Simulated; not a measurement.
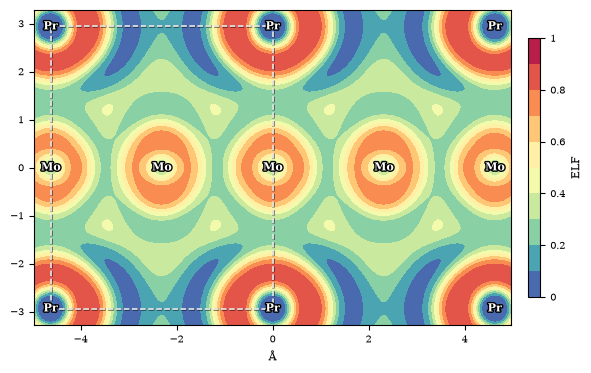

Figure 1: PrMo$_{2}$. Electron localisation function on the (110) plane of the conventional cell.

Space group P4/mmm; a structure generated by program, which may or may not match a known phase; computed without spin polarisation; no Hubbard U on the f states and no spin–orbit coupling.

All numbers below come from DFT PBE, scalar-relativistic, plane waves, PAW; 4f electrons in the core of a trivalent norm-conserving potential.

In a pseudopotential calculation such maps are meaningful between the atoms, not at the nuclei.

Question: What does the map show?

Answer: The section cuts through Pr and Mo sites.
Mo–Mo (2.31 Å): the ELF is about 0.25 at the midpoint (no localised pair shows between them).
Pr–Mo (2.94 Å): the ELF is about 0.25 at the midpoint; no shared electron pair shows on this line.
The features right at Pr and Mo lie inside the core regions, where the map follows smoothed inner orbitals and isn't to be read closely.

Question: Does the calculation give a band gap?

Answer: It is metallic or semimetallic at this level of theory: no gap opens.

Time and hardware: the PBE single point behind this (3 atoms in its input) took 61 s of wall time on one thread of Intel Xeon at 2.7 GHz, with a peak memory of 0.94 GiB. The host was shared, so the time is rough. The program was a development build.
